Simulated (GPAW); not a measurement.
## Dielectric function and optical constants of CdSe (Cadmoselite)

Wanted: where CdSe (Cadmoselite) starts to absorb, how strongly, and its refractive index. The cell comes from an older database entry, whose edges can differ from later determinations, mostly by under a per cent.

Main program and level: GPAW 26.7.0; DFT, LDA, plane-wave PAW (GPAW data sets), scalar-relativistic, RPA, optical limit.

The database entry behind the starting cell differs from later determinations by our own check (inner coordinate of an old entry), so it need not match the best structure at ambient conditions.

### Step 1. The structure

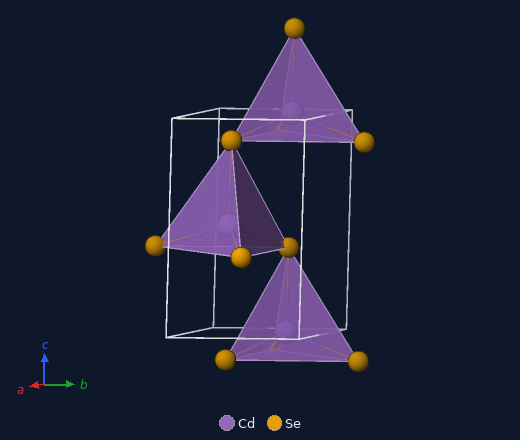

The starting structure, seen from a free direction (cadmium purple, selenium orange). Some periodic images of atoms are drawn too.

### Step 2. Ground state

First the ground state: is it a metal or has it a gap?

This step: DFT, LDA, plane-wave PAW (GPAW data sets), scalar-relativistic, ground state (GPAW 26.7.0).

Contents of gs.py:

```python
from ase import Atoms
from ase.dft.bandgap import bandgap
from gpaw import GPAW, PW, FermiDirac

atoms = Atoms(['Cd', 'Cd', 'Se', 'Se'],
              cell=[[4.300000000000, 0.000000000000, 0.000000000000],
                    [-2.150000000000, 3.723909236300, 0.000000000000],
                    [0.000000000000, 0.000000000000, 7.020000000000]],
              scaled_positions=[[0.666666666700, 0.333333333300, 0.500000000000],
                                [0.333333333300, 0.666666666700, 0.000000000000],
                                [0.666666666700, 0.333333333300, 0.885000000000],
                                [0.333333333300, 0.666666666700, 0.385000000000]],
              pbc=[True, True, True])
atoms.calc = GPAW(mode=PW(500), xc='LDA', kpts={'size': (6, 6, 3), 'gamma': True},
                  occupations=FermiDirac(0.05), maxiter=150, txt='gs.txt')
print('energy (eV)', atoms.get_potential_energy())
print('Fermi level (eV)', atoms.calc.get_fermi_level())
print('valence electrons', atoms.calc.get_number_of_electrons())
print('gap (eV)', bandgap(atoms.calc, output=None)[0])
print('direct gap (eV)', bandgap(atoms.calc, direct=True, output=None)[0])
atoms.calc.write('gs.gpw')
```

Started as:

```bash
$ OMP_NUM_THREADS=1 python gs.py
```

Numbers of over 12 decimals in the logs are rounded to 6 here.

The program printed:

```text
__  _  _
 | _ |_)|_||  |
 |__||  | ||/\| - 26.7.0

Versions:
  Python: 3.12.14
  ASE:    3.29.0
  Numpy:  2.5.5
  Scipy:  1.18.1
  Libxc:  7.0.0

Input parameters:
  mode=PW(ecut=500.0),
  kpts=MonkhorstPack(size=(6, 6, 3), gamma=True),
  maxiter=150,
  occupations=Occupations(name='fermi-dirac', width=0.05, fixmagmom=False),
  xc=XC(name='LDA')

Diagonalizing LCAO Hamiltonian
Converting LCAO to pw mode

            Se

        Se  Cd

        Cd

Atoms  # Å, Bohr magnetons
|   | symbol |         x |        y |        z |    initial magnetic moments |
| 0 |     Cd |  2.150000 | 1.241303 | 3.510000 | ( 0.0000,  0.0000,  0.0000) |
| 1 |     Cd | -0.000000 | 2.482606 | 0.000000 | ( 0.0000,  0.0000,  0.0000) |
| 2 |     Se |  2.150000 | 1.241303 | 6.212700 | ( 0.0000,  0.0000,  0.0000) |
| 3 |     Se | -0.000000 | 2.482606 | 2.702700 | ( 0.0000,  0.0000,  0.0000) |

Unit cell  # Å
| periodic |         x |        y |        z |  lengths |     angles |
|      yes |  4.300000 | 0.000000 | 0.000000 | 4.300000 |  90.000000 |
|      yes | -2.150000 | 3.723909 | 0.000000 | 4.300000 |  90.000000 |
|      yes |  0.000000 | 0.000000 | 7.020000 | 7.020000 | 120.000000 |

Number of symmetries: 6
Symmetry operations  # r_c * U_cc + t_c -> r_c
|   | kind |            matrix            |
| 0 |  σ   |  1, 1, 0,  0,-1, 0,  0, 0, 1 |
| 1 |  E   |  1, 0, 0,  0, 1, 0,  0, 0, 1 |
| 2 |  C3  |  0, 1, 0, -1,-1, 0,  0, 0, 1 |
| 3 |  σ   |  0,-1, 0, -1, 0, 0,  0, 0, 1 |
| 4 |  σ   | -1, 0, 0,  1, 1, 0,  0, 0, 1 |
| 5 |  C3  | -1,-1, 0,  1, 0, 0,  0, 0, 1 |

BZ-sampling:
  Number of BZ points: 108
  Number of IBZ points: 17

  Monkhorst-Pack size: [6, 6, 3]
  Monkhorst-Pack shift: [0.083333, 0.083333, 0.0]

K-points  # in reciprocal-cell coordinates
|     |                                coordinates |     weight |
|   0 | (  0.00000000,   0.00000000,   0.00000000) | 0.00925926 |
|   1 | (  0.00000000,   0.00000000,   0.33333333) | 0.01851852 |
|   2 | (  0.16666667,   0.00000000,  -0.33333333) | 0.05555556 |
|   3 | (  0.16666667,   0.00000000,   0.00000000) | 0.05555556 |
|   4 | (  0.16666667,   0.00000000,   0.33333333) | 0.05555556 |
|   5 | (  0.33333333,  -0.16666667,   0.00000000) | 0.05555556 |
|   6 | (  0.33333333,  -0.16666667,   0.33333333) | 0.11111111 |
|   7 | (  0.33333333,   0.00000000,  -0.33333333) | 0.05555556 |
|   8 | (  0.33333333,   0.00000000,   0.00000000) | 0.05555556 |
|   9 | (  0.33333333,   0.00000000,   0.33333333) | 0.05555556 |
| ... |                                            |            |
|  16 | (  0.50000000,   0.50000000,   0.33333333) | 0.05555556 |

Plane wave coefficients: 2882
Cutoff: 500.0 eV

Spin-components: 1 (collinear spins)
Bands:           26
Projectors:      22
Spin-degeneracy: 2
Datatype:        complex128

Parallelization:
  kpt:    1
  domain: 1
  band:   1

Density:
  Valence electrons: 36.0
  Components: 1
  Grid points: [24 24 40]
  Charge: 0.0  # |e|

Potential:
  Grid points: [24 24 40]

species:
  Cd:
    name:    Cadmium
    id:
    Z:       48.0
    valence: 12
    core:    36
    charge:  0.0  # [|e|]
    compensation charges:
      type: gauss
      rc: 0.38  # [Å]
      lmax: 2
    cutoffs:
      filter: 2.12  # [Å]
      core: 2.62  # [Å]
    projectors
    | kind |    occ | energy [eV] | rcut [Å] |
    |   5s |  2.000 |      -5.950 |    1.191 |
    |   5p |  0.000 |      -1.328 |    1.228 |
    |   4d | 10.000 |     -11.904 |    1.164 |
    |    s |        |      21.261 |    1.191 |
    |    p |        |      25.883 |    1.228 |
    |    d |        |      15.307 |    1.164 |

    Using partial waves for Cd as LCAO basis

  Se:
    name:    Selenium
    id:
    Z:       34.0
    valence: 6
    core:    28
    charge:  0.0  # [|e|]
    compensation charges:
      type: gauss
      rc: 0.27  # [Å]
      lmax: 2
    cutoffs:
      filter: 1.77  # [Å]
      core: 2.67  # [Å]
    projectors
    | kind |    occ | energy [eV] | rcut [Å] |
    |   4s |  2.000 |     -17.472 |    0.847 |
    |   4p |  4.000 |      -6.656 |    1.005 |
    |    s |        |       9.739 |    0.847 |
    |    p |        |      20.555 |    1.005 |
    |    d |        |       0.000 |    0.847 |

    Using partial waves for Se as LCAO basis

Reference energy: -436106.280585  # eV

eigensolver:
  PPCG
  Converge bands: occupied
  niter=2

density mixing:
  MSR1-Mixer
  Pratt-step length: 0.05
  Maximum mixing coefficient: 0.75
  Old densities: 10
  SVD Regularization: 0.005
  Good broyden scale: 1.0
  Trust region scale: 1.0
  Backstep threshold: 4.0
  History deletion threshold: 6.0
  Fourier metric: weight=20.0, sigma=0.015

occupation numbers:
  Fermi-Dirac:
    width: 0.0500  # eV

poisson solver:
  ecut: 4000.0  # eV

xc functional:
  name: None

convergence criteria:
- Maximum [total energy] change in last 3 cyles: 0.0005 eV / valence electron
- Maximum integral of absolute [dens]ity change: 0.0001 electrons / valence electron
- Maximum integral of absolute [eigenst]ate change: 4e-08 eV^2 / valence electron
maximum number of iterations: 150

SCF iterations
|iter     |      energy | eigst |  dens |
|iter:   1||  -14.570424 | -0.53 |       |
|iter:   2||  -14.424798 | -2.49 | -1.20 |
|iter:   3||  -13.888437 | -1.37 | -1.25 |
|iter:   4||  -13.875799 | -3.24 | -1.79 |
|iter:   5||  -13.873282c| -3.61 | -2.26 |
|iter:   6||  -13.873254c| -5.07 | -2.92 |
|iter:   7||  -13.873255c| -6.35 | -3.58 |
|iter:   8||  -13.873256c| -7.21 | -4.61c|
|iter:   9||  -13.873256c| -7.64c| -5.24c|

Converged in 9 steps
SCF loop duration: 21.077 s (2.342 s/step)
Energy contributions relative to reference atoms: (reference = -436106.280585)

Energy contributions:
  Kinetic:          31.587464
  Coulomb:         -28.683417
  Zero:              0.086765
  External:          0.000000
  Xc:              -16.863943
  Entropy:          -0.000250
  Spinorbit:         0.000000
  ----------------------------
  Free energy:     -13.873380
  Extrapolated:    -13.873256

dipole moment: (0.000006, 0.000010, -18.484888)  # |e|*Ang

Fermi level: 3.557
Eigenvalues  # (at kpt = [0.000, 0.000, 0.000])
| band index |      eig [eV] | occ [0-2] |
|          0 |        -9.361 |     2.000 |
|        ... |               |           |
|         10 |        -4.145 |     2.000 |
|         11 |        -3.870 |     2.000 |
|         12 |        -1.019 |     2.000 |
|         13 |         2.581 |     2.000 |
|         14 |         2.581 |     2.000 |
|         15 |         3.302 |     1.988 |
|         16 |         3.318 |     1.983 |
|         17 |         3.318 |     1.983 |
|         18 |         3.741 |     0.049 |
|         19 |         5.208 |     0.000 |
|         20 |         9.039 |     0.000 |
|         21 |         9.039 |     0.000 |
|         22 |         9.291 |     0.000 |
|         23 |        10.177 |     0.000 |
|         24 |        10.177 |     0.000 |
|         25 |        10.779 |     0.000 |

Gap: 0.423 eV
Transition (v -> c):
  (s=0, k=0, n=17, [0.00, 0.00, 0.00]) -> (s=0, k=0, n=18, [0.00, 0.00, 0.00])
No difference between direct/indirect transitions

--- standard output ---
energy (eV) -13.873256
Fermi level (eV) 3.556990
valence electrons 36.0
gap (eV) 0.422823
direct gap (eV) 0.422823
```

The job ended after 23 s (1 thread of Arm Neoverse V1, shared host; peak memory 0.18 GiB).

Read-outs, printed or worked out from the files:

* energy: -13.87 eV
* Fermi energy: 3.557 eV
* gap on the k-mesh: 0.4228 eV
* direct gap on the mesh: 0.4228 eV
* electrons: 36

There is a gap, 0.42 eV on this mesh (points off the mesh can give less), so no carriers' term is needed.

### Step 3. Bands for the response

At the fixed density, many empty bands are solved on the mesh of the response, since the spectrum sums over them.

This step: DFT, LDA, plane-wave PAW (GPAW data sets), scalar-relativistic, bands at fixed density (GPAW 26.7.0).

Contents of nscf.py:

```python
from ase.dft.bandgap import bandgap
from gpaw import GPAW, FermiDirac

calc = GPAW('gs.gpw').fixed_density(kpts={'size': (9, 9, 5), 'gamma': True}, nbands=74, convergence={'bands': 68},
                                    occupations=FermiDirac(0.001), txt='nscf.txt')
print('gap (eV)', bandgap(calc, output=None)[0])
print('direct gap (eV)', bandgap(calc, direct=True, output=None)[0])
print('top band over the Fermi level (eV)', min(calc.get_eigenvalues(kpt=k)[67] for k in range(len(calc.get_ibz_k_points()))) - calc.get_fermi_level())
calc.write('full.gpw', mode='all')
```

Started as:

```bash
$ OMP_NUM_THREADS=1 python nscf.py
```

The program printed:

```text
Diagonalizing LCAO Hamiltonian
Converting LCAO to pw mode
convergence criteria:
- Maximum integral of absolute [eigenst]ate change: 4e-08 eV^2 / valence electron
maximum number of iterations: 150

SCF iterations
|iter     |      energy | eigst |  dens |
|iter:   1||             | +3.59 |       |
|iter:   2||             | +2.34 |       |
|iter:   3||             | +1.34 |       |
|iter:   4||             | +0.45 |       |
|iter:   5||             | -0.17 |       |
|iter:   6||             | -0.65 |       |
|iter:   7||             | -1.09 |       |
|iter:   8||             | -1.45 |       |
|iter:   9||             | -1.84 |       |
|iter:  10||             | -2.20 |       |
|iter:  11||             | -2.57 |       |
|iter:  12||             | -2.94 |       |
|iter:  13||             | -3.32 |       |
|iter:  14||             | -3.71 |       |
|iter:  15||             | -4.09 |       |
|iter:  16||             | -4.48 |       |
|iter:  17||             | -4.86 |       |
|iter:  18||             | -5.22 |       |
|iter:  19||             | -5.58 |       |
|iter:  20||             | -5.91 |       |
|iter:  21||             | -6.25 |       |
|iter:  22||             | -6.57 |       |
|iter:  23||             | -6.86 |       |
|iter:  24||             | -7.16 |       |
|iter:  25||             | -7.44c|       |
SCF steps: 25
  __  _  _
 | _ |_)|_||  |
 |__||  | ||/\| - 26.7.0

Versions:
  Python: 3.12.14
  ASE:    3.29.0
  Numpy:  2.5.5
  Scipy:  1.18.1
  Libxc:  7.0.0

Input parameters:
  mode=PW(ecut=500.0),
  convergence={'bands': 68},
  gpts=array([24, 24, 40]),
  kpts=MonkhorstPack(size=(9, 9, 5), gamma=True),
  maxiter=150,
  nbands=74,
  occupations=Occupations(name='fermi-dirac', width=0.001, fixmagmom=False),
  parallel={},
  xc=XC(name='LDA')

--- standard output ---
gap (eV) 0.422823
direct gap (eV) 0.422823
top band over the Fermi level (eV) 28.787055
```

The job ended after 7.9 min (1 thread; peak memory 0.38 GiB).

(Part 1 of 2 ends here.)

[Machine, clock and banner lines and Python warnings are left out of the logs.]

[Logs are printed without paths, hosts, clocks, repeated set-up lines and the standing remarks that a program may print on its own settings, such as how far it seeks lower states.]

[Hosts, paths, dates, database ids (printed as entryN), source tags and the programs' standing remarks are cut or masked in the printed files.]
